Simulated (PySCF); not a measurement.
## Electronic structure of C3H9Ga (GaH2(iPr)) in real space

Input

```
{"job": {"kind": "uv", "xc": "CAM-B3LYP", "basis": "def2-SVPD", "ip": false, "nstates": 15}, "charge": 0, "multiplicity": 1}
Ga     1.296876     1.355956    -0.035610
H      2.870444     1.414064     0.062668
H      0.481413     2.707850    -0.099658
C      0.287078    -0.358270    -0.045961
C     -0.665886    -0.432858    -1.237340
C     -0.464487    -0.512755     1.277106
H      1.024876    -1.175337    -0.126636
H     -0.137868    -0.396957    -2.204087
H     -1.392047     0.397655    -1.228860
H     -1.250410    -1.370670    -1.221927
H     -1.042622    -1.454572     1.297787
H      0.210001    -0.532496     2.149092
H     -1.186739     0.306290     1.435615
```

Run with:

```sh
OMP_NUM_THREADS=1 python probes_run.py task.json out
```

Geometry: PBE0-D3(BJ)/def2-SVP.

Theory: CAM-B3LYP/def2-SVPD, SCF density, gas phase (PySCF 2.14.0).

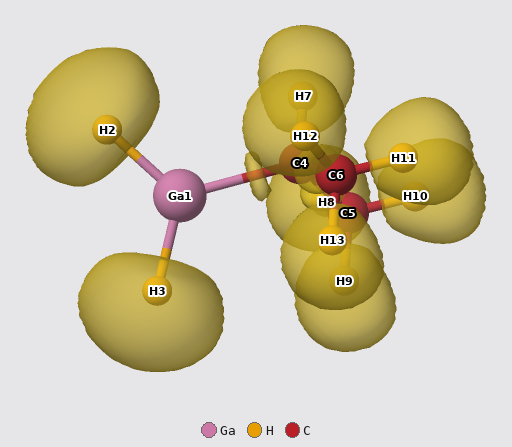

Figure 1. Isosurface of the ELF at 0.85 (yellow), seen from one side. Only the valence region is drawn (cores and ρ < 0.01 e/Å³ removed).

Q: Identify the bonds, lone pairs and shells in this picture.

A: The surface consists of two regions between bonded C–C atoms (shared pairs), nine regions around hydrogen nuclei and one lobe of the valence shell of C pointing towards Ga (polar bonds). Along the contacts the grid gives the following. C–C (1.53 Å): the ELF peaks at about 0.95 between the atoms; a shared electron pair. C–Ga (1.99 Å): the ELF peaks at about 0.95 in the valence shell of C, 0.7 Å from its nucleus, and is about 0.65 at the midpoint.

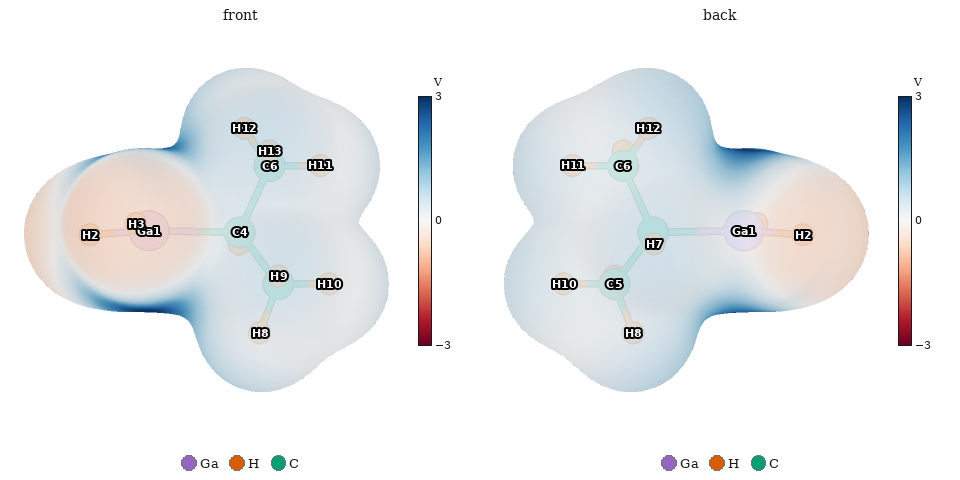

Figure 2. The molecular electrostatic potential painted on the density surface at 0.002 e/bohr³, seen from the front and from behind; the colour scale runs from red (negative) to blue (positive).

Q: Which sites attract a positive test charge, and which a negative one?

A: A positive charge is drawn to the negative regions and a negative charge to the positive ones. The most negative region (about −0.5 V) lies over H2 and H3, the most positive (about +2.9 V) over Ga1.

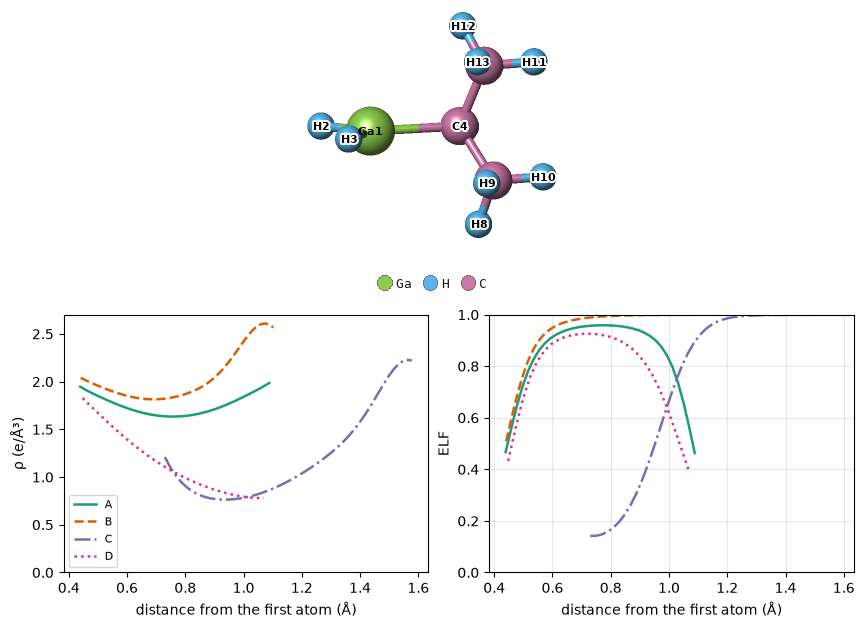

Figure 3. Total electron density and ELF along straight lines between neighbouring atoms. The curves leave out the atomic cores. The structure is drawn too.

Q: Which curve belongs to which contact (C–C, C–Ga, C–H and Ga–H)? The first atom named is at distance zero.

A: Curve A: C–C (1.53 Å): ρ at the midpoint is about 1.6 e/Å³; the ELF peaks at about 0.95 between the atoms; a shared electron pair. Curve B: C–H (1.10 Å): the density is about 1.9 e/Å³ at the midpoint; the ELF climbs to about 1 towards the hydrogen, as it does in any bond to H (a covalent bond by its length). Curve C: Ga–H (1.58 Å): ρ is about 0.94 e/Å³ halfway; the ELF climbs to about 1 towards the hydrogen. Curve D: C–Ga (1.99 Å): ρ at the midpoint is about 0.8 e/Å³; the ELF peaks at about 0.95 in the valence shell of C, 0.7 Å from its nucleus, and is about 0.65 at the midpoint.

Cost: the TDDFT CAM-B3LYP/def2-SVPD run behind this (13 atoms in its input) needed 35 s of wall time on one thread of Arm Neoverse V1, with a peak memory of 0.81 GiB. The host was shared with other jobs.
